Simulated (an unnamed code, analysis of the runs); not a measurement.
# Scatterers in a linear Rh chain, part 4 of 5

Which defect blocks the current most, and in which spin?

unnamed code; DFT PBE, plane waves, PAW; relaxation of a chain's period (the session's first sound run).

So far, conductance of the junction (G₀): step 5 (the open system, 14 atoms, defect HH set into the chain) 0.845. Also absolute moment (μB): step 2 (relaxing the period) 0.362; step 3 (channels of the lead, other starting moments, k-mesh 1×1×36) 0.197.

**7. The open system, 12 atoms, defect one atom moved sideways, not relaxed**

This step: DFT PBE, plane waves, PAW; transmission of a junction in a chain (unnamed code).

System of this step: linear Rh chain, one atom moved sideways, not relaxed. The cell holds 12 atoms: 12 Rh. Cell: a = 7.500 Å, b = 7.500 Å, c = 26.929 Å, α = 90.0°, β = 90.0°, γ = 90.0°. Regions: held atoms, 8 atoms (8 Rh); free atoms, 4 atoms (4 Rh). Vacuum lies along a and b. The structure's axis is c.

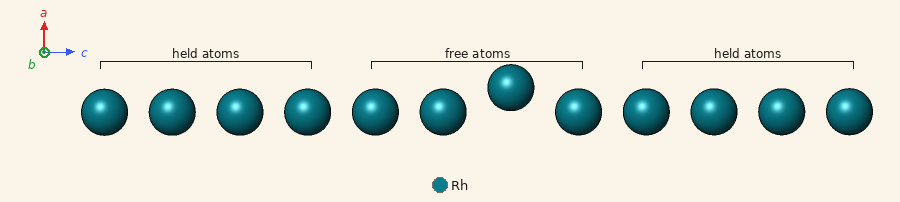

The cell of this step (rhodium blue).

The transmission is computed for this geometry in the same way.

input.yaml reads:

```yaml
crystal:
  lattice:
    - [7.5, 0.0, 0.0]
    - [0.0, 7.5, 0.0]
    - [0.0, 0.0, 26.9294922343]
  atoms:
    - { symbol: Rh, position: [0.5, 0.5, 0.0], spin: 0.27 }
    - { symbol: Rh, position: [0.5, 0.5, 0.083333333], spin: 0.27 }
    - { symbol: Rh, position: [0.5, 0.5, 0.166666667], spin: 0.27 }
    - { symbol: Rh, position: [0.5, 0.5, 0.25], spin: 0.27 }
    - { symbol: Rh, position: [0.5, 0.5, 0.333333333], spin: 0.27 }
    - { symbol: Rh, position: [0.5, 0.5, 0.416666667], spin: 0.27 }
    - { symbol: Rh, position: [0.606666667, 0.5, 0.5], spin: 0.27 }
    - { symbol: Rh, position: [0.5, 0.5, 0.583333333], spin: 0.27 }
    - { symbol: Rh, position: [0.5, 0.5, 0.666666667], spin: 0.27 }
    - { symbol: Rh, position: [0.5, 0.5, 0.75], spin: 0.27 }
    - { symbol: Rh, position: [0.5, 0.5, 0.833333333], spin: 0.27 }
    - { symbol: Rh, position: [0.5, 0.5, 0.916666667], spin: 0.27 }
magnetization:
  spin_polarized: true
kpoints:
  mp_grid: { grid: [1, 1, 5] }
scf:
  occupations: { method: fermi_dirac, width: 0.05 }
hamiltonian:
  xc: pbe
output:
  transmission:
    e_range: [-2, 2]
    de: 0.035
    kmesh: [1, 1]
    reduced_basis: true
    leads: [[11, 0]]
  dos: { projected: true, e_range: [-4, 3] }
  write_potential: true
  write_density: true
  volumetric_format: npy
```

The run is started by

```bash
> dft run input.yaml --threads 4 --pin off --max-ram 8192MiB --backend cpu --events-out ev --progress --plain --runs-dir out
```

Numbers of over 12 decimals in the logs are rounded to 6 here.

The log of the run:

```text
[...]
Crystal: 12 atoms, lattice volume = 1514.784 Å³
Basis set: ecut = 420 eV, 29641 PW (Γ)
Bands: 125, of which v1, the nominal top of the filled ones, is band 102 counted from 1 (101 counted from 0)
Symmetry: 4 space group operations
[...]
k-points: 3 of 5
[...]
Starting moments: Σ|m| = 3.24 μB on 12 of 12 sites
[...]
SCF iter  16: F=-76796.231230 eV  HF=-76796.231230 eV  |F-HF|=3.20e-9  |Δ(HF+E_count)|=   3.75e-9  Δρ=2.62e-7 (↑2.30e-7 ↓2.62e-7)  dr2=4.18e-9  dr2_m=5.14e-10  M=2.556 μB ∫|m|=2.653 μB  ethr=7.48e-12  ⟨swp⟩=2.3  Hψ=1406  notcnv=0
SCF 1 converged in 16 iterations: F = -76796.231230 eV  dr2 = 4.18e-9
[...]
transmission: 68 of 408 steps passed
transmission: 102 of 408 steps passed
[...]
transmission: 408 of 408 steps passed
[...]
SCF converged after 16 iterations
Magnetization: 2.5557 μB (103.2778 up, 100.7222 down)
Absolute magnetization: 2.6198 μB (∫|ρ↑−ρ↓|, with the PAW one-centre terms)
[...]
Per-site moments (μB) at R_I (Å): [(0.119021, 0.925701), (0.198292, 0.925701), (0.253488, 0.925701), (0.154603, 0.925701), (0.063362, 0.925701), (0.137486, 0.925701), (0.249454, 0.982763), (0.137486, 0.925701), (0.063362, 0.925701), (0.154603, 0.925701), (0.253488, 0.925701), (0.198292, 0.925701)]
Free energy (F): -76796.231230 eV
[...]
Internal energy: -76795.954754 eV  (E = F + TS)
E sigma→0 (E₀):  -76796.092992 eV
Entropy (-TS):   -0.276475 eV (-23.040 meV/atom)
Fermi energy:    -2.299111 eV
[...]
--- Band table (eV; the first three rows and the last of 6) ---
  k-point 0 ↑: bands = [... 98 lower, -2.5536, -2.5216, -2.4972, -2.4920, -2.4092, -2.3042, -2.1611, -1.9634, ... 19 higher]
  k-point 1 ↑: bands = [... 98 lower, -2.5200, -2.4971, -2.4948, -2.4878, -2.4586, -2.2678, -2.1300, -1.9875, ... 19 higher]
  k-point 2 ↑: bands = [... 98 lower, -2.5403, -2.5099, -2.4943, -2.4124, -2.4063, -2.2808, -2.1365, -2.1018, ... 19 higher]
  k-point 2 ↓: bands = [... 98 lower, -2.3766, -2.3075, -2.2949, -2.2528, -2.2214, -2.2051, -2.0475, -2.0248, ... 19 higher]
--- Transmission ---
  basis      : 497 plane waves across, 34 finite elements along
  points     : 1, standing for a mesh of 1 x 1
[...]
filled         : 34.7 meV over the level at which it is neutral
    channels       : 4.000000e0 up, 6.000000e0 down
[...]
junction   : crystal 0 to crystal 0, 0.42 to 25.11 Å
    transmission   : 3.032404e0 up, 3.766488e0 down
[...]
conductance    : 4.3740e14 S/m² at 300 K (4.3669e14 on every other energy)
[...]
resistance     : 6.4251e-4 Ω µm² beyond half of each lead's own
```

The job ended after 81 s (4 threads of Intel Xeon Platinum 8375C at 2.90GHz (Ice Lake), shared host; peak memory 4 GiB).

This step gave:

```yaml
energy_at_zero_smearing: -76796.0930 eV
total_moment: 2.556 μB
absolute_moment: 2.620 μB
transmission_at_the_energy_nearest_the_fermi_level_spin_up: 3.032
transmission_at_the_energy_nearest_the_fermi_level_spin_down: 3.766
channels_at_the_energy_nearest_the_fermi_level_spin_down: 6
step_of_the_lead_s_hamiltonian: 29.9 meV
conductance_of_the_junction: 3.175 G₀
```

The transmission by energy, zero at the Fermi level:

```csv
energy (eV),spin up,spin down
-2.000,2.60,2.39
-1.790,2.71,2.65
-1.615,2.77,2.74
-1.405,2.90,2.80
-1.195,3.71,3.33
-0.985,4.40,3.33
-0.810,5.00,4.54
-0.740,5.04,4.81
-0.600,4.86,5.14
-0.390,4.22,4.80
-0.250,4.33,4.48
-0.215,4.30,4.32
-0.005,3.03,3.77
0.205,2.81,3.21
0.415,2.57,3.08
0.590,2.38,2.73
0.800,2.14,2.19
1.010,1.68,1.83
1.185,1.28,1.44
1.395,0.988,0.995
1.605,0.983,0.983
1.815,0.979,0.979
```

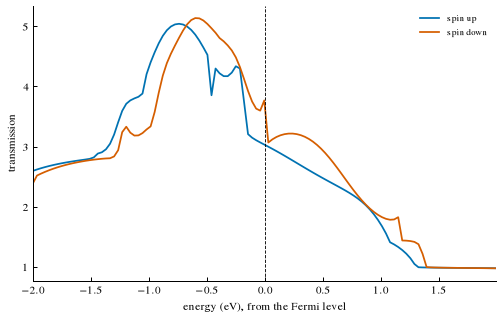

Transmission, plotted against energy.

The open channels of the lead by energy, zero at the Fermi level:

```csv
energy (eV),spin up,spin down
-2.000,3,3
-1.510,3,3
-0.985,6,5
-0.495,6,6
-0.005,4,6
0.485,4,4
1.010,4,4
1.500,1,1
```

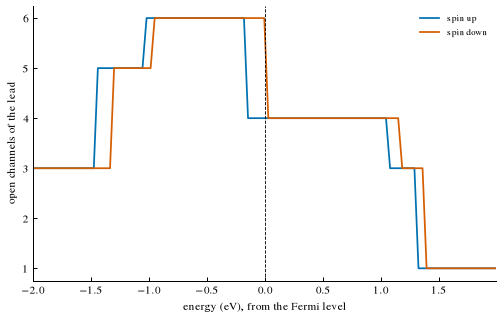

Open channels of the lead against energy.

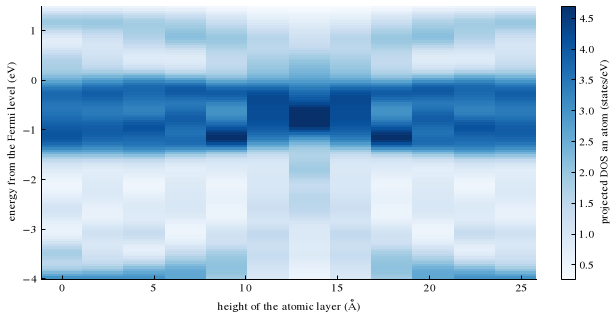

Projected DOS an atom over height of the atomic layer and energy from the Fermi level. Layers: Rh Rh Rh Rh Rh Rh Rh Rh Rh Rh Rh Rh (hydrogen named only where alone); broadened by a Gaussian of 0.15 eV, since few k-points sample the long cell.

Site moment by atom:

```csv
atom,site moment (μB)
Rh1,0.119
Rh2,0.198
Rh3,0.253
Rh4,0.155
Rh5,0.063
Rh6,0.137
Rh7,0.249
Rh8,0.137
Rh9,0.063
Rh10,0.155
Rh11,0.253
Rh12,0.198
```

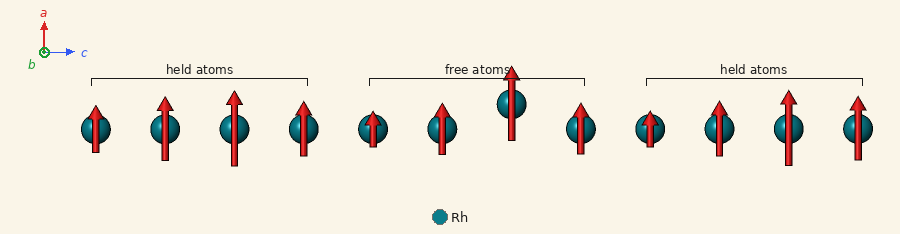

Site moment as arrows, the longest 0.253 μB. Up and down stand for the sign. Arrows give size and sign along the axis of quantisation, drawn up and down the page. Each arrow also spans its atom, so small moments look longer than they are.

The conductance is 3.18 G₀, with 4 spin-up and 6 spin-down channels open in the lead. The lead's Hamiltonian steps by 29.9 meV, which the program calls too much for a lead.

**8. Landauer integrals, 12 atoms**

This step: Landauer integrals over the computed T(E), interpolated linearly between its energies (analysis of the runs above).

This step gave:

| Property | Result |
| --- | --- |
| conductance at 300 K, interpolated from T(E) | 3.246 G₀ |
| thermopower at 300 K | 6.102 μV/K |
| Lorenz number over L0 | 0.9963 |
| spin polarisation of the transmission | -9.548 % |

T(E) held rigid; rough near sharp steps of T(E). The conductance at 300 K by shift of the leads' level:

```csv
shift of the leads' level (eV),conductance at 300 K (G₀)
-1.50,2.79
-1.25,3.26
-1.00,3.84
-0.75,4.89
-0.50,4.73
-0.25,4.32
0.00,3.25
0.25,2.98
0.50,2.70
0.75,2.26
1.00,1.77
1.25,1.29
1.50,0.987
```

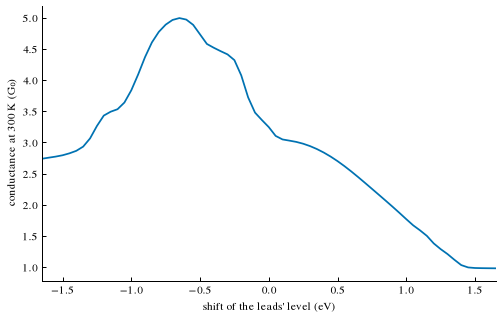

Conductance at 300 K, plotted against shift of the leads' level.

T(E) held rigid; rough near sharp steps of T(E). The thermopower at 300 K by shift of the leads' level:

```csv
shift of the leads' level (eV),thermopower at 300 K (μV/K)
-1.50,-1.38
-1.25,-8.49
-1.00,-8.55
-0.75,-2.88
-0.50,4.99
-0.25,5.50
0.00,6.10
0.25,1.65
0.50,4.13
0.75,6.14
1.00,8.28
1.25,9.45
1.50,0.912
```

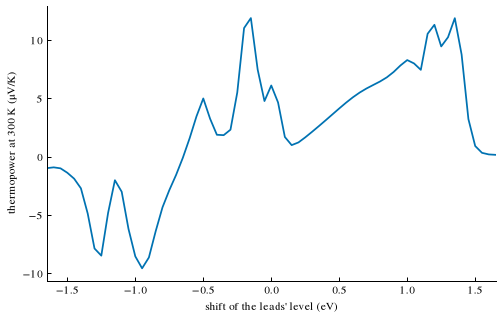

Thermopower at 300 K against shift of the leads' level.

The two levels move by half the bias each and T(E) is held rigid. Table of current from the zero-bias T(E) by bias:

```csv
bias (V),current from the zero-bias T(E) (μA)
0.000,0
0.100,25.1
0.200,50.2
0.300,75.9
0.400,103
0.500,131
0.600,159
0.700,188
0.800,216
0.900,245
1.000,273
1.100,302
1.200,331
1.300,360
1.400,389
1.500,417
1.600,444
1.700,470
1.800,496
1.900,520
2.000,542
```

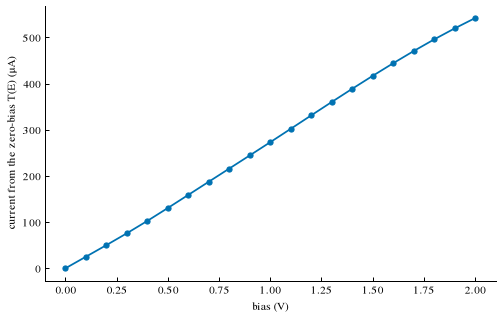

Current from the zero-bias T(E), plotted against bias.

The thermopower is 6.10 μV/K. The Lorenz ratio is 1.00, where the Wiedemann-Franz law gives 1. Moving the level by up to 0.1 eV either way gives 1.7 to 7.5 μV/K.

**9. Transmission between the leads, 12 atoms, defect abrupt collinear domain wall**

This step: DFT PBE, plane waves, PAW; transmission of a junction in a chain (unnamed code).

The transmission is computed for this geometry in the same way.

input.yaml reads:

```yaml
crystal:
  lattice:
    - [7.5, 0.0, 0.0]
    - [0.0, 7.5, 0.0]
    - [0.0, 0.0, 26.9294922343]
  atoms:
    - { symbol: Rh, position: [0.5, 0.5, 0.0], spin: 0.27 }
    - { symbol: Rh, position: [0.5, 0.5, 0.083333333], spin: 0.27 }
    - { symbol: Rh, position: [0.5, 0.5, 0.166666667], spin: 0.27 }
    - { symbol: Rh, position: [0.5, 0.5, 0.25], spin: 0.27 }
    - { symbol: Rh, position: [0.5, 0.5, 0.333333333], spin: 0.27 }
    - { symbol: Rh, position: [0.5, 0.5, 0.416666667], spin: 0.27 }
    - { symbol: Rh, position: [0.5, 0.5, 0.5], spin: -0.27 }
    - { symbol: Rh, position: [0.5, 0.5, 0.583333333], spin: -0.27 }
    - { symbol: Rh, position: [0.5, 0.5, 0.666666667], spin: -0.27 }
    - { symbol: Rh, position: [0.5, 0.5, 0.75], spin: -0.27 }
    - { symbol: Rh, position: [0.5, 0.5, 0.833333333], spin: -0.27 }
    - { symbol: Rh, position: [0.5, 0.5, 0.916666667], spin: -0.27 }
magnetization:
  spin_polarized: true
kpoints:
  mp_grid: { grid: [1, 1, 5] }
scf:
  occupations: { method: fermi_dirac, width: 0.05 }
hamiltonian:
  xc: pbe
output:
  transmission:
    e_range: [-2, 2]
    de: 0.035
    kmesh: [1, 1]
    reduced_basis: true
    leads: [[2, 3], [8, 9]]
  write_potential: true
  write_density: true
  volumetric_format: npy
```

The log of the run:

```text
[...]
Crystal: 12 atoms, lattice volume = 1514.784 Å³
Basis set: ecut = 420 eV, 29641 PW (Γ)
Bands: 125, of which v1, the nominal top of the filled ones, is band 102 counted from 1 (101 counted from 0)
Symmetry: 16 space group operations
[...]
k-points: 3 of 5
[...]
Starting moments: Σ|m| = 3.24 μB on 12 of 12 sites
Starting magnetic order: antiferromagnet; a translation exchanges its spin sublattices: spin-degenerate at every k-point
[...]
SCF iter  14: F=-76796.077830 eV  HF=-76796.077830 eV  |F-HF|=2.74e-9  |Δ(HF+E_count)|=   6.93e-7  Δρ=2.07e-7 (↑2.07e-7 ↓2.06e-7)  dr2=3.38e-9  dr2_m=3.23e-11  M=0.000 μB ∫|m|=1.801 μB  ethr=1.02e-11  ⟨swp⟩=8.7  Hψ=1345  notcnv=0
SCF 1 converged in 14 iterations: F = -76796.077830 eV  dr2 = 3.38e-9
[...]
transmission: 40 of 240 steps passed
transmission: 60 of 240 steps passed
[...]
transmission: 240 of 240 steps passed
[...]
SCF converged after 14 iterations
Magnetization: 0.0000 μB (102.0000 up, 102.0000 down)
Absolute magnetization: 1.7974 μB (∫|ρ↑−ρ↓|, with the PAW one-centre terms)
[...]
Per-site moments (μB) at R_I (Å): [(0.053951, 0.925701), (0.132290, 0.925701), (0.162130, 0.925701), (0.162130, 0.925701), (0.132290, 0.925701), (0.053951, 0.925701), (-0.053951, 0.925701), (-0.132290, 0.925701), (-0.162130, 0.925701), (-0.162130, 0.925701), (-0.132290, 0.925701), (-0.053951, 0.925701)]
Free energy (F): -76796.077830 eV
[...]
Internal energy: -76795.755725 eV  (E = F + TS)
E sigma→0 (E₀):  -76795.916777 eV
Entropy (-TS):   -0.322106 eV (-26.842 meV/atom)
Fermi energy:    -2.331012 eV
[...]
--- Band table (eV; the first three rows and the last of 6) ---
  k-point 0 ↑: bands = [... 98 lower, -2.5143, -2.5141, -2.4588, -2.4575, -2.3462, -2.3444, -1.6914, -1.6914, ... 19 higher]
  k-point 1 ↑: bands = [... 98 lower, -2.4474, -2.4464, -2.4431, -2.3474, -2.3456, -2.3437, -1.9318, -1.9318, ... 19 higher]
  k-point 2 ↑: bands = [... 98 lower, -2.4346, -2.4339, -2.3496, -2.3477, -2.2671, -2.1907, -2.1907, -2.1027, ... 19 higher]
  k-point 2 ↓: bands = [... 98 lower, -2.4346, -2.4339, -2.3496, -2.3477, -2.2671, -2.1907, -2.1907, -2.1027, ... 19 higher]
--- Transmission ---
  basis      : 497 plane waves across, 20 finite elements along
  points     : 1, standing for a mesh of 1 x 1
[...]
filled         : 8.3 meV over the level at which it is neutral
    channels       : 4.000000e0 up, 6.000000e0 down
[...]
filled         : 8.3 meV over the level at which it is neutral
    channels       : 6.000000e0 up, 4.000000e0 down
[...]
junction   : crystal 0 to crystal 1, 6.31 to 17.53 Å
    transmission   : 3.999883e0 up, 3.999884e0 down
[...]
conductance    : 5.5136e14 S/m² at 300 K (5.5288e14 on every other energy)
[...]
resistance     : 2.4248e-4 Ω µm² beyond half of each lead's own
```

Run time: 66 s. Hardware: 4 threads; peak memory 3.3 GiB.

Numbers from this step:

```yaml
energy_at_zero_smearing: -76795.9168 eV
absolute_moment: 1.797 μB
transmission_at_the_energy_nearest_the_fermi_level_spin_up: 4.000
transmission_at_the_energy_nearest_the_fermi_level_spin_down: 4.000
step_of_the_lead_s_hamiltonian: 16.6 meV
conductance_of_the_junction: 4.003 G₀
```

Transmission against energy, zero at the Fermi level:

```csv
energy (eV),spin up,spin down
-2.0000,3,3
-1.7550,3,3
-1.5100,3,3
-1.2650,4.85,4.85
-0.9850,5.00,5.00
-0.7400,6.00,6.00
-0.5650,6.00,6.00
-0.4950,6.00,6.00
-0.2500,5.96,5.96
-0.0050,4.00,4.00
0.2400,4.00,4.00
0.4850,4.00,4.00
0.7650,4.00,4.00
1.0100,3.94,3.94
1.2550,2.88,2.88
1.5000,1,1
1.7450,1,1
```

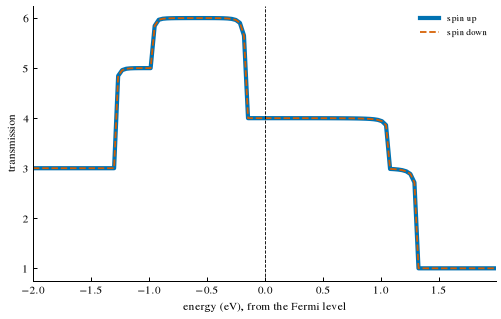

Transmission against energy.

The open channels of the lead by energy, zero at the Fermi level:

```csv
energy (eV),spin up,spin down
-2.000,3,3
-1.510,3,3
-0.985,6,5
-0.495,6,6
-0.005,4,6
0.485,4,4
1.010,4,4
1.500,1,1
```

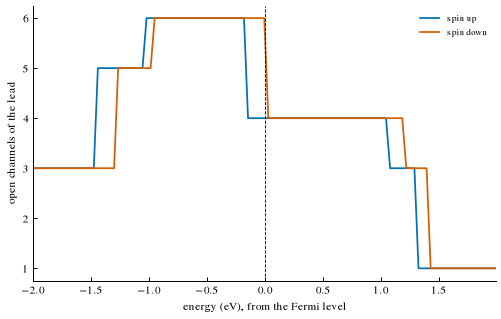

Open channels of the lead, plotted against energy.

Site moment by atom:

```csv
atom,site moment (μB)
Rh1,0.054
Rh2,0.132
Rh3,0.162
Rh4,0.162
Rh5,0.132
Rh6,0.054
Rh7,-0.054
Rh8,-0.132
Rh9,-0.162
Rh10,-0.162
Rh11,-0.132
Rh12,-0.054
```

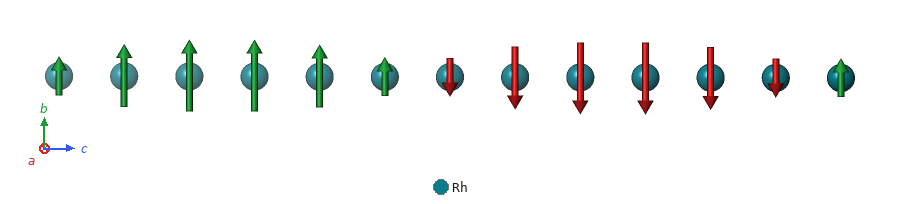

Site moment as arrows, the longest 0.162 μB. Up and down stand for the sign. Arrows give size and sign along the axis of quantisation, drawn up and down the page. Each arrow also spans its atom, so small moments look longer than they are. The two directions have two colours. Some periodic images of atoms are drawn too.

The conductance is 4.00 G₀, with 4 spin-up and 6 spin-down channels open in the lead. The lead's Hamiltonian steps by 16.6 meV, which the program lets pass, though it counts in the error estimate.

**10. Conductance and thermopower from T(E), 12 atoms**

This step: Landauer integrals over the computed T(E), interpolated linearly between its energies (analysis of the runs above).

This step gave:

| Quantity | Value |
| --- | --- |
| conductance at 300 K, interpolated from T(E) | 4.003 G₀ |
| thermopower at 300 K | 0.5319 μV/K |
| Lorenz number over L0 | 1.012 |
| spin polarisation of the transmission | -1.79e-5 % |

T(E) held rigid; rough near sharp steps of T(E). Conductance at 300 K against shift of the leads' level:

```csv
shift of the leads' level (eV),conductance at 300 K (G₀)
-1.6,3.00
-1.4,3.02
-1.2,4.89
-1.0,5.20
-0.8,5.99
-0.6,6.00
-0.4,6.00
-0.2,5.47
0.0,4.00
0.2,4.00
0.4,4.00
0.6,4.00
0.8,3.99
1.0,3.86
1.2,2.91
1.4,1.05
1.6,1
```

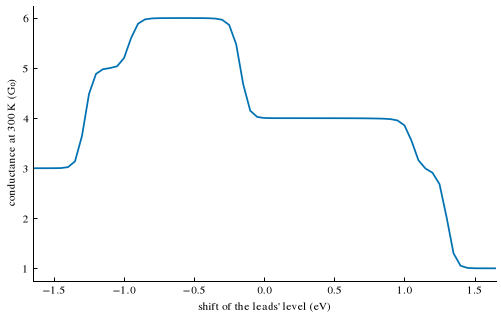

Conductance at 300 K, plotted against shift of the leads' level.

[end of part 4 of 5]

[Logs are printed without paths, hosts, clocks, repeated set-up lines and the standing remarks that a program may print on its own settings, such as how far it seeks lower states.]

[Hosts, paths, dates, database ids (printed as entryN), source tags and the programs' standing remarks are cut or masked in the printed files.]
